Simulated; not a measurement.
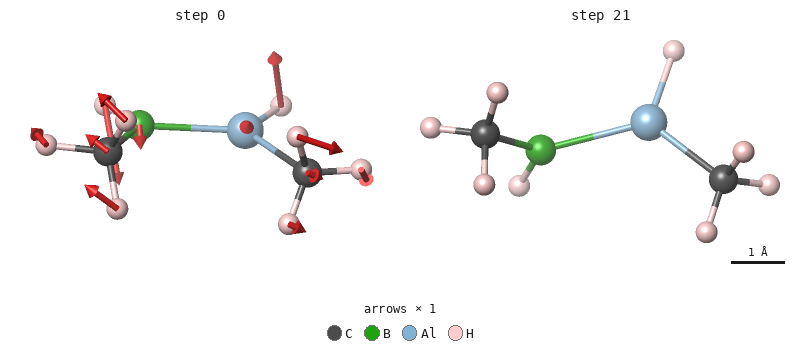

The structure of C2H8AlB (coarse preliminary run) before (left) and after (right) a relaxation, at one scale. The red arrows give the displacements, at their true length.

The picture is a ball-and-stick view, seen from a free direction.

The start comes from a force field.

Computed with RKS PBE-D4/def2-SVP. Settings: force threshold 0.03 eV/Å; at most 200 steps.

### What changed between the two?

The largest move after the best rigid fit is that of an H atom, 1.57 Å. Largest moves by element: H 1.57 Å, C 0.55 Å, B 0.49 Å, Al 0.40 Å. Among the contacts that change: Al–B 2.041 → 2.133 Å, C–H 1.184 → 1.111 Å, B–H 1.161 → 1.230 Å, Al–C 2.034 → 1.980 Å. Among the angles between lasting bonds that change: B–C–H 112.4° → 101.8°, C–B–Al 117.8° → 127.7°, C–B–H 122.5° → 114.8°. Among other motions, groups turn about Al–B by about 85°, Al–C by about 50°, B–C by about 35°. Over 19 accepted moves (21 points after the start) the energy falls by 15.3 kcal/mol. The largest force component goes from 3 to 0.026 eV/Å. The line search rejected the trial steps at points 11, 19 of the run, counted from 0. The run took 2.1 min on 2 threads of AMD EPYC (shared host).
